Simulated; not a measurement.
## Electronic structure of Hf$_{16}$N$_{15}$O (cell with a defect) in real space

```yaml
crystal:
  lattice:
    - [-4.55138, 4.55138, 4.55138]
    - [4.55138, -4.55138, 4.55138]
    - [4.55138, 4.55138, -4.55138]
  atoms:
    - { symbol: Hf, position: [0.00000, 0.25000, 0.75000] }
    - { symbol: Hf, position: [0.00000, 0.50000, 0.50000] }
    - { symbol: Hf, position: [0.00000, 0.75000, 0.25000] }
    - { symbol: Hf, position: [0.25000, 0.00000, 0.75000] }
    - { symbol: Hf, position: [0.00000, 0.00000, 0.00000] }
    - { symbol: Hf, position: [0.25000, 0.25000, 0.50000] }
    - { symbol: Hf, position: [0.23965, 0.48965, 0.25000] }
    - { symbol: Hf, position: [0.50000, 0.75000, 0.75000] }
    - { symbol: Hf, position: [0.23965, 0.75000, 0.98965] }
    - { symbol: Hf, position: [0.50000, 0.01035, 0.51035] }
    - { symbol: Hf, position: [0.50000, 0.25000, 0.25000] }
    - { symbol: Hf, position: [0.75000, 0.50000, 0.75000] }
    - { symbol: Hf, position: [0.50000, 0.48965, 0.98965] }
    - { symbol: Hf, position: [0.76035, 0.75000, 0.51035] }
    - { symbol: Hf, position: [0.76035, 0.01035, 0.25000] }
    - { symbol: Hf, position: [0.75000, 0.25000, 0.00000] }
    - { symbol: N, position: [0.50000, 0.99843, 0.00157] }
    - { symbol: N, position: [0.50000, 0.25000, 0.75000] }
    - { symbol: N, position: [0.74843, 0.50157, 0.25000] }
    - { symbol: N, position: [0.50000, 0.50157, 0.49843] }
    - { symbol: N, position: [0.74843, 0.75000, 0.00157] }
    - { symbol: N, position: [0.74843, 0.99843, 0.74685] }
    - { symbol: N, position: [0.00000, 0.25000, 0.25000] }
    - { symbol: N, position: [0.74843, 0.24685, 0.49843] }
    - { symbol: N, position: [0.00315, 0.50157, 0.00157] }
    - { symbol: N, position: [0.00000, 0.75000, 0.75000] }
    - { symbol: N, position: [0.25157, 0.99843, 0.25000] }
    - { symbol: N, position: [0.99685, 0.99843, 0.49843] }
    - { symbol: N, position: [0.25157, 0.25315, 0.00157] }
    - { symbol: N, position: [0.25157, 0.50157, 0.75315] }
    - { symbol: N, position: [0.25157, 0.75000, 0.49843] }
    - { symbol: O, position: [0.50000, 0.75000, 0.25000] }
```

Computed without spin polarisation.

The calculation used DFT PBE, scalar-relativistic, plane waves, PAW.

In a PAW calculation such maps are meaningful between the atoms, not at the nuclei.

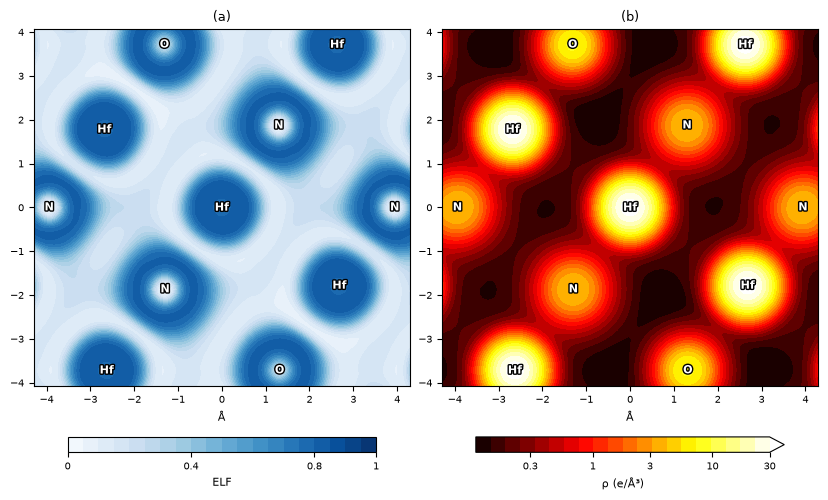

Figure 1. (a) electron localisation function; (b) valence charge density (pseudo) on the (010) plane of the calculation cell.

### Describe what can be read from this map.

- Atoms in the plane: Hf, N and O.
- Hf–N (2.18 Å): ρ is about 0.62 e/Å³ halfway; the ELF peaks at about 0.80 in the valence shell of N, 0.6 Å from its nucleus, and drops to about 0.15 between the two atoms (no shared electron pair shows on this line).
- Hf–O (2.37 Å): ρ at the midpoint is about 0.35 e/Å³; the ELF is about 0.10 at the midpoint; no shared electron pair shows on this line.
- Hf–N (2.28 Å): ρ is about 0.49 e/Å³ halfway; the ELF peaks at about 0.80 in the valence shell of N, 0.7 Å from its nucleus, and is about 0.15 at the midpoint; no localised pair shows between them.
- Hf–Hf (3.22 Å): ρ at the midpoint is about 0.18 e/Å³; the ELF is about 0.15 at the midpoint (no localised pair shows between them).
- Between the atoms the lowest density in this plane is 0.11 e/Å³.
- The features right at Hf lie inside the PAW spheres, where the map follows smoothed inner orbitals and isn't to be read closely.

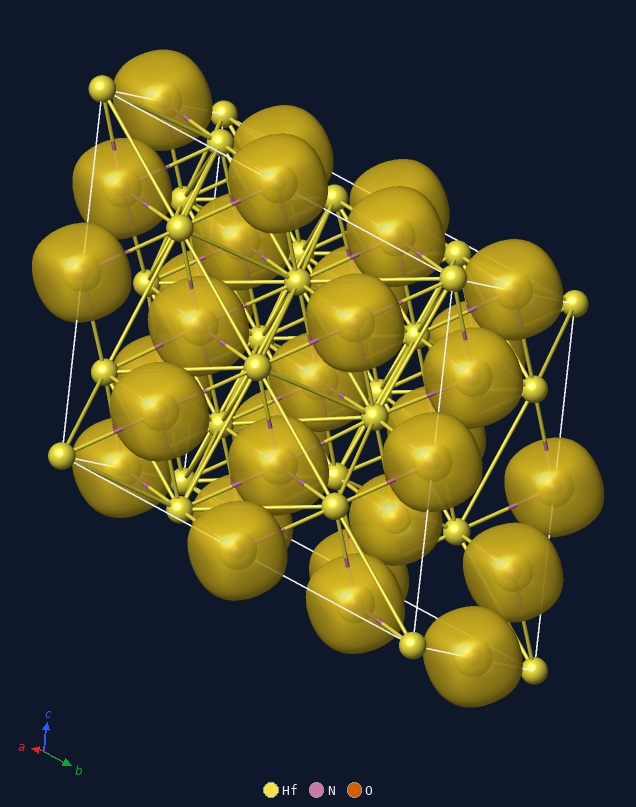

Figure 2. Isosurface of the electron localisation function at 0.6 (yellow), seen at an oblique angle. Core shells and regions of very low density are left out. Sticks mark near contacts.

### Identify the bonds, lone pairs and shells in this picture.

At this value the surface marks out 15 regions wrapped around N (the valence shell of each) and one region wrapped around O (its valence shell), counted in one cell of 32 atoms. Any copies at cell faces, edges or corners count once.

### Does the calculation make it a metal, or give it a gap?

It is gapless in this calculation (a metal or semimetal).

Cost: the PBE cell relaxation behind this (32 atoms in its input) took 3.9 min on 4 threads of Intel Xeon 6975P-C (Granite Rapids), with a peak memory of 3.1 GiB. Launch command: `dft run input.yaml --threads 4 --pin off --max-ram 10240MiB --backend cpu --events-out ev --progress --plain --runs-dir out`. The host was shared, and the program was a development build.
